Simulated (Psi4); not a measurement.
**Energy and gradient calculation of BH$_{5}$S**

BH$_{5}$S (B(H2S)H3), computed with TPSS/def2-TZVP, RKS (Psi4 1.11).

The geometry comes from this level: GFN2-xTB.

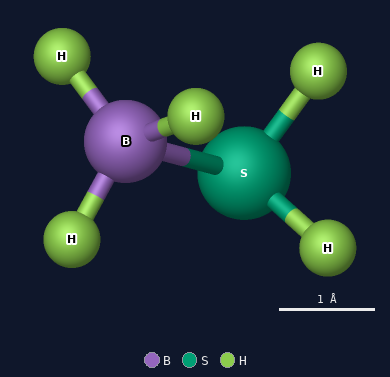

Figure 1. The structure as given in the input (ball-and-stick view, seen at a tilt). Bond lengths as drawn: B–H 1.18 Å, B–S 2.04 Å and H–S 1.34 Å.

The input (job.py)
```python
import psi4

psi4.set_memory('1600 MB')
psi4.set_num_threads(1)
psi4.core.set_output_file('bh5s.out', False)

mol = psi4.geometry("""
0 1
B      0.24118575    -0.41052410    -1.54407632
S      0.25331779    -0.43711255     2.31005791
H      0.95667385     1.96060975     2.67400026
H     -2.18155653     0.12791556     2.67367901
H      2.41920849    -0.41003277    -2.03262721
H     -0.85604593     1.47317379    -2.04423013
H     -0.83280230    -2.30404858    -2.03680351
units bohr
symmetry c1
""")

psi4.set_options({
    'basis': 'def2-TZVP',
    'reference': 'rks',
    'puream': True,
    'e_convergence': 1e-09,
    'd_convergence': 1e-08,
    'scf_type': 'pk',
    'dft_radial_points': 99,
    'dft_spherical_points': 590,
})

e_tot, wfn = psi4.gradient("tpss", return_wfn=True)
print('gradient / Eh bohr^-1')
print(e_tot.np.round(6))
print(f'energy = {wfn.energy():.10f} Eh')
for k, v in sorted(psi4.core.scalar_variables().items()):
    print(f'{k:45s} {v:18.10f}')
```

Launched with:
```bash
python job.py
```

Output
```
gradient() will perform analytic gradient computation.

   => Loading Basis Set <=

    Name: DEF2-TZVP
    Role: ORBITAL
    Keyword: BASIS

         ---------------------------------------------------------
                                   SCF
                              RKS Reference
                        1 Threads,   1525 MiB Core
         ---------------------------------------------------------

  ==> Geometry <==

    Molecular point group: c1
    Full point group: C1

    Geometry (in Bohr), charge = 0, multiplicity = 1:

       Center              X                  Y                   Z               Mass
    ------------   -----------------  -----------------  -----------------  -----------------
         B            0.027610515551    -0.043165831651    -2.712038978002    11.009305360000
         S            0.039742555551    -0.069754281651     1.142095251998    31.972071174400
         H            0.743098615551     2.327968018349     1.506037601998     1.007825032230
         H           -2.395131764449     0.495273828349     1.505716351998     1.007825032230
         H            2.205633255551    -0.042674501651    -3.200589868002     1.007825032230
         H           -1.069621164449     1.840532058349    -3.212192788002     1.007825032230
         H           -1.046377534449    -1.936690311651    -3.204766168002     1.007825032230

  Running in c1 symmetry.

  Rotational constants: A =      2.26968  B =      0.35170  C =      0.34953 [cm^-1]
  Rotational constants: A =  68043.32009  B =  10543.63066  C =  10478.68405 [MHz]
  Nuclear repulsion =   54.189536810865818

  Charge       = 0
  Multiplicity = 1
  Electrons    = 26
  Nalpha       = 13
  Nbeta        = 13

  ==> Algorithm <==

  SCF Algorithm Type is PK.
  DIIS enabled.
  MOM disabled.
  Fractional occupation disabled.
  Guess Type is SAD.
  Energy threshold   = 1.00e-09
  Density threshold  = 1.00e-08
  Integral threshold = 1.00e-12

  ==> Primary Basis <==

  Basis Set: DEF2-TZVP
    Blend: DEF2-TZVP
    Number of shells: 44
    Number of basis functions: 98
    Number of Cartesian functions: 108
    Spherical Harmonics?: true
    Max angular momentum: 3

  ==> DFT Potential <==

   => LibXC <=

    Version 7.1.2

   => Composite Functional: TPSS <=

    TPSS Meta-GGA XC Functional

    Deriv               =              1
    GGA                 =           TRUE
    Meta                =           TRUE

    Exchange Hybrid     =          FALSE
    MP2 Hybrid          =          FALSE

   => Exchange Functionals <=

    1.0000   XC_MGGA_X_TPSS

   => Correlation Functionals <=

    1.0000   XC_MGGA_C_TPSS

   => LibXC Density Thresholds  <==

    XC_MGGA_C_TPSS:  1.00E-15
    XC_MGGA_X_TPSS:  1.00E-15

   => Molecular Quadrature <=

    Radial Scheme          =       TREUTLER
    Pruning Scheme         =           NONE
    Nuclear Scheme         =       TREUTLER

    Blocking Scheme        =         OCTREE
    BS radius alpha        =              1
    Pruning alpha          =              1
    Radial Points          =             99
    Spherical Points       =            590
    Total Points           =         390552
    Total Blocks           =           2827
    Max Points             =            256
    Max Functions          =             98
    Weights Tolerance      =       1.00E-15

  ==> Integral Setup <==

  Using in-core PK algorithm.
   Calculation information:
      Number of atoms:                   7
      Number of AO shells:              44
      Number of primitives:             77
      Number of atomic orbitals:       108
      Number of basis functions:        98

      Integral cutoff                 1.00e-12
      Number of threads:                 1

  Performing in-core PK
  Using 23537052 doubles for integral storage.
  We computed 475737 shell quartets total.
  Whereas there are 490545 unique shell quartets.

  ==> DiskJK: Disk-Based J/K Matrices <==

    J tasked:                  Yes
    K tasked:                   No
    wK tasked:                  No
    Memory [MiB]:              703
    Schwarz Cutoff:          1E-12

  Cached 16.7% of DFT collocation blocks in 0.396 [GiB].

  Minimum eigenvalue in the overlap matrix is 2.8815160492E-03.
  Reciprocal condition number of the overlap matrix is 4.4030242415E-04.
    Using symmetric orthogonalization.

  ==> Pre-Iterations <==

  SCF Guess: Superposition of Atomic Densities via on-the-fly atomic UHF (no occupation information).

   -------------------------
    Irrep   Nso     Nmo
   -------------------------
     A         98      98
   -------------------------
    Total      98      98
   -------------------------

  ==> Iterations <==

                        Total Energy        Delta E     RMS |[F,P]|

   @RKS iter SAD:  -425.69326996273662   -4.25693e+02   0.00000e+00
   @RKS iter   1:  -425.80779443822456   -1.14524e-01   6.88214e-03 ADIIS/DIIS
   @RKS iter   2:  -425.57161567193140    2.36179e-01   7.91702e-03 ADIIS/DIIS
   @RKS iter   3:  -426.07048583561965   -4.98870e-01   1.32606e-03 ADIIS/DIIS
   @RKS iter   4:  -426.07956589676485   -9.08006e-03   5.07115e-04 ADIIS/DIIS
   @RKS iter   5:  -426.08072988348516   -1.16399e-03   9.90138e-05 DIIS
   @RKS iter   6:  -426.08077543310463   -4.55496e-05   3.87244e-05 DIIS
   @RKS iter   7:  -426.08078392564096   -8.49254e-06   3.95718e-06 DIIS
   @RKS iter   8:  -426.08078400552762   -7.98867e-08   1.33488e-06 DIIS
   @RKS iter   9:  -426.08078401634526   -1.08176e-08   2.17446e-07 DIIS
   @RKS iter  10:  -426.08078401666648   -3.21222e-10   4.27794e-08 DIIS
   @RKS iter  11:  -426.08078401667859   -1.21076e-11   5.43821e-09 DIIS
  Energy and wave function converged.

  ==> Post-Iterations <==

   Electrons on quadrature grid:
      Ntotal   =   26.0000007220 ; deviation = 7.220e-07

    Orbital Energies [Eh]
    ---------------------

    Doubly Occupied:

       1A    -88.424535     2A     -7.805560     3A     -6.535875
       4A     -5.785290     5A     -5.782173     6A     -5.776784
       7A     -0.754824     8A     -0.466506     9A     -0.461457
      10A     -0.384143    11A     -0.298863    12A     -0.275029
      13A     -0.266788

    Virtual:

      14A     -0.045085    15A     -0.024247    16A      0.016523
      17A      0.092320    18A      0.096139    19A      0.100887
      20A      0.122301    21A      0.146452    22A      0.151007
      23A      0.175832    24A      0.200544    25A      0.222868
      26A      0.255911    27A      0.256536    28A      0.268837
      29A      0.319324    30A      0.346607    31A      0.408672
      32A      0.449980    33A      0.450695    34A      0.507215
      35A      0.561774    36A      0.568260    37A      0.602973
      38A      0.613791    39A      0.679523    40A      0.725698
      41A      0.753992    42A      0.755273    43A      0.816884
      44A      0.927531    45A      0.935381    46A      1.103842
      47A      1.231983    48A      1.298335    49A      1.313846
      50A      1.331551    51A      1.349238    52A      1.395246
      53A      1.401433    54A      1.445044    55A      1.540564
      56A      1.543023    57A      1.568870    58A      1.598240
      59A      1.656183    60A      1.699254    61A      1.729653
      62A      1.743549    63A      1.755021    64A      1.781680
      65A      1.809370    66A      1.818398    67A      1.851549
      68A      1.894993    69A      1.939965    70A      1.966089
      71A      1.991384    72A      2.179570    73A      2.185072
      74A      2.219656    75A      2.226349    76A      2.267443
      77A      2.368261    78A      2.408497    79A      2.511639
      80A      2.585196    81A      2.617077    82A      2.638362
      83A      2.670899    84A      2.792309    85A      2.821380
      86A      2.885583    87A      3.037271    88A      3.069270
      89A      3.096579    90A      3.099703    91A      3.191737
      92A      3.226033    93A      3.464023    94A      8.782913
      95A      8.788820    96A      9.144699    97A     14.616391
      98A     18.907778

    Final Occupation by Irrep:
              A
    DOCC [    13 ]
    NA   [    13 ]
    NB   [    13 ]

  @RKS Final Energy:  -426.08078401667859

   => Energetics <=

    Nuclear Repulsion Energy =             54.1895368108658175
    One-Electron Energy =                -692.9164435865964151
    Two-Electron Energy =                 244.3048199859345289
    DFT Exchange-Correlation Energy =     -31.6586972268824312
    Empirical Dispersion Energy =           0.0000000000000000
    VV10 Nonlocal Energy =                  0.0000000000000000
    Total Energy =                       -426.0807840166785923

Computation Completed

Properties will be evaluated at   0.000000,   0.000000,   0.000000 [a0]

Properties computed using the SCF density matrix

 Multipole Moments:

 ------------------------------------------------------------------------------------
     Multipole            Electronic (a.u.)      Nuclear  (a.u.)        Total (a.u.)
 ------------------------------------------------------------------------------------

 L = 1.  Multiply by 2.5417464519 to convert [e a0] to [Debye]
 Dipole X            :          0.5507288           -0.7884651           -0.2377363
 Dipole Y            :         -0.9477909            1.3525114            0.4047205
 Dipole Z            :          3.2911880           -1.8924657            1.3987223
 Magnitude           :                                                    1.4753783

 ------------------------------------------------------------------------------------

	total time  =         24 seconds =       0.40 minutes

         ------------------------------------------------------------
                                   SCF GRAD
         ------------------------------------------------------------

  ==> Geometry <==

    Molecular point group: c1
    Full point group: C1

    Geometry (in Bohr), charge = 0, multiplicity = 1:

       Center              X                  Y                   Z               Mass
    ------------   -----------------  -----------------  -----------------  -----------------
         B            0.027610515551    -0.043165831651    -2.712038978002    11.009305360000
         S            0.039742555551    -0.069754281651     1.142095251998    31.972071174400
         H            0.743098615551     2.327968018349     1.506037601998     1.007825032230
         H           -2.395131764449     0.495273828349     1.505716351998     1.007825032230
         H            2.205633255551    -0.042674501651    -3.200589868002     1.007825032230
         H           -1.069621164449     1.840532058349    -3.212192788002     1.007825032230
         H           -1.046377534449    -1.936690311651    -3.204766168002     1.007825032230

  Nuclear repulsion =   54.189536810865818

  ==> Basis Set <==

  Basis Set: DEF2-TZVP
    Blend: DEF2-TZVP
    Number of shells: 44
    Number of basis functions: 98
    Number of Cartesian functions: 108
    Spherical Harmonics?: true
    Max angular momentum: 3

  ==> DirectJKGrad: Integral-Direct SCF Gradients <==

    Gradient:                    1
    J tasked:                  Yes
    K tasked:                   No
    wK tasked:                  No
    Integrals threads:           1
    Schwarz Cutoff:          1E-12

  ==> DFT Potential <==

   => LibXC <=

    Version 7.1.2

   => Composite Functional: TPSS <=

    TPSS Meta-GGA XC Functional

    Deriv               =              1
    GGA                 =           TRUE
    Meta                =           TRUE

    Exchange Hybrid     =          FALSE
    MP2 Hybrid          =          FALSE

   => Exchange Functionals <=

    1.0000   XC_MGGA_X_TPSS

   => Correlation Functionals <=

    1.0000   XC_MGGA_C_TPSS

   => LibXC Density Thresholds  <==

    XC_MGGA_C_TPSS:  1.00E-15
    XC_MGGA_X_TPSS:  1.00E-15

   => Molecular Quadrature <=

    Radial Scheme          =       TREUTLER
    Pruning Scheme         =           NONE
    Nuclear Scheme         =       TREUTLER

    Blocking Scheme        =         OCTREE
    BS radius alpha        =              1
    Pruning alpha          =              1
    Radial Points          =             99
    Spherical Points       =            590
    Total Points           =         390552
    Total Blocks           =           2827
    Max Points             =            256
    Max Functions          =             98
    Weights Tolerance      =       1.00E-15

  -Total Gradient:
     Atom            X                  Y                   Z
    ------   -----------------  -----------------  -----------------
       1        0.001111876600    -0.001913751214    -0.000834717196
       2       -0.002662318900     0.004832577620     0.005862989802
       3       -0.002415200005    -0.005266781841    -0.003237087834
       4        0.005584275942    -0.000443724343    -0.003180626103
       5       -0.011156644081     0.000577925945    -0.000035433017
       6        0.004538902945    -0.007830377904     0.001446666401
       7        0.004999340878     0.010043825481    -0.000022938987

	total time  =          5 seconds =       0.08 minutes
```

Standard output
```
gradient / Eh bohr^-1
[[ 1.1120e-03 -1.9140e-03 -8.3500e-04]
 [-2.6620e-03  4.8330e-03  5.8630e-03]
 [-2.4150e-03 -5.2670e-03 -3.2370e-03]
 [ 5.5840e-03 -4.4400e-04 -3.1810e-03]
 [-1.1157e-02  5.7800e-04 -3.5000e-05]
 [ 4.5390e-03 -7.8300e-03  1.4470e-03]
 [ 4.9990e-03  1.0044e-02 -2.3000e-05]]
energy = -426.0807840167 Eh
CURRENT ENERGY                                   -426.0807840167
CURRENT REFERENCE ENERGY                         -426.0807840167
DD SOLVATION ENERGY                                 0.0000000000
DFT FUNCTIONAL TOTAL ENERGY                      -426.0807840167
DFT TOTAL ENERGY                                 -426.0807840167
DFT VV10 ENERGY                                     0.0000000000
DFT XC ENERGY                                     -31.6586972269
GRID ELECTRONS ALPHA                               13.0000003610
GRID ELECTRONS BETA                                13.0000003610
GRID ELECTRONS TOTAL                               26.0000007220
NUCLEAR REPULSION ENERGY                           54.1895368109
ONE-ELECTRON ENERGY                              -692.9164435866
PCM POLARIZATION ENERGY                             0.0000000000
PE ENERGY                                           0.0000000000
SCF ITERATION ENERGY                             -426.0807840167
SCF ITERATIONS                                     11.0000000000
SCF TOTAL ENERGY                                 -426.0807840167
TWO-ELECTRON ENERGY                               244.3048199859
XC GRID RADIAL POINTS                              99.0000000000
XC GRID SPHERICAL POINTS                          590.0000000000
XC GRID TOTAL POINTS                           390552.0000000000
```

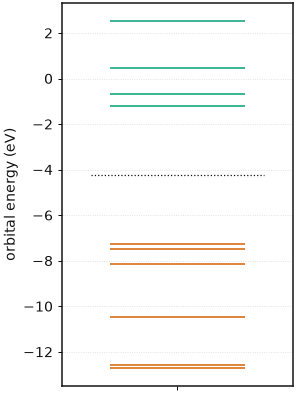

Figure 2. Orbital energies near the frontier; the dotted line parts filled from empty levels, and levels within 0.02 eV of each other stand side by side. Highest filled −7.26 eV, lowest empty −1.23 eV, 6.03 eV apart.

Key numbers

```json
{"quantity": "outcome", "value": "converged"}
{"quantity": "total energy", "value": "−426.080784 hartree"}
{"quantity": "basis functions", "value": "98"}
{"quantity": "largest force", "value": "0.577 eV/Å"}
{"quantity": "HOMO", "value": "−7.26 eV"}
{"quantity": "LUMO", "value": "−1.23 eV"}
{"quantity": "dipole moment", "value": "3.75 D"}
{"quantity": "hardware", "value": "1 thread of Intel Xeon (Granite Rapids), 12 GiB of memory available, shared host"}
{"quantity": "wall time", "value": "30 s"}
{"quantity": "peak memory", "value": "0.83 GiB"}
```
